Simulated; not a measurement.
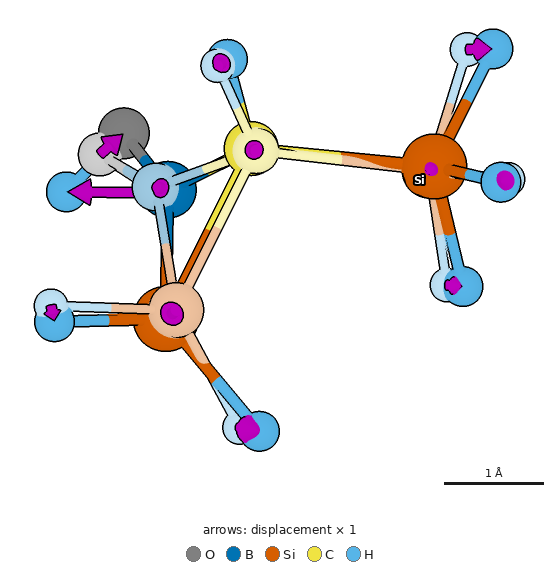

This is a relaxation of CH7BOSi2 (coarse preliminary run). The starting structure is drawn faded, the final one solid; purple arrows show the displacements, at their true length. The two geometries are superimposed by the best rigid fit.

The picture is a ball-and-stick view, seen from a free direction.

The start comes from a force field.

All numbers below come from an electronic-structure code, RKS PBE-D4/def2-SVP.

The input:
```yaml
crystal:
  periodic: [false, false, false]
  atoms:
    - {symbol: O, position_ang: [-1.962300, 1.399100, 0.878200]}
    - {symbol: B, position_ang: [-0.996000, 0.404500, 0.735000]}
    - {symbol: Si, position_ang: [-0.466300, -1.549200, 0.539900]}
    - {symbol: C, position_ang: [0.585900, -0.033300, 0.616600]}
    - {symbol: Si, position_ang: [1.277500, 0.416700, -1.036600]}
    - {symbol: H, position_ang: [-2.231100, 1.708000, -0.067800]}
    - {symbol: H, position_ang: [-0.779300, -2.201100, 1.821300]}
    - {symbol: H, position_ang: [-0.920100, -1.990300, -0.748600]}
    - {symbol: H, position_ang: [1.113500, 0.132400, 1.583000]}
    - {symbol: H, position_ang: [1.641100, 1.849600, -0.971600]}
    - {symbol: H, position_ang: [0.311700, 0.185300, -2.092500]}
    - {symbol: H, position_ang: [2.502300, -0.376900, -1.223000]}
basis:
  gaussian: {orbitals: def2-SVP}
hamiltonian: {xc: pbe, dispersion: d4}
relax: {f_tol: 0.03, max_steps: 200}
```

Launched with:
```bash
dft run in.yaml --threads 4 --pin off --events-out ev --progress --plain --max-ram 10444MiB
```

Q: What did the optimiser do to the structure, and how much energy did it gain?

A: H6 moves most after the best rigid fit: 0.95 Å. Largest moves by element: H 0.95 Å, O 0.34 Å, Si 0.34 Å, B 0.22 Å, C 0.21 Å. Near-neighbour distances that change, for instance: Si3–C4 1.847 → 1.954 Å, B2–C4 1.646 → 1.541 Å, Si3–H8 1.436 → 1.502 Å, B2–Si3 2.034 → 1.969 Å. Bond angles that change, for instance: B2–Si3–H8 107.4° → 127.1°, B2–Si3–H7 106.7° → 120.7°, Si5–C4–H9 124.3° → 110.7°. Among other motions, torsion angles change about O1–B2 by about 85°. Over 13 accepted moves (15 points after the start) the energy falls by 1.629 eV. The largest force component goes from 2.2 to 0.0071 eV/Å. The line search rejected the trial steps at points 9, 14 of the run, counted from 0. The forces were under the threshold at step 10 (counted from 0), but the run went on from there. Cost: 24 s on 4 threads of Arm Neoverse V1, with other jobs on the host.
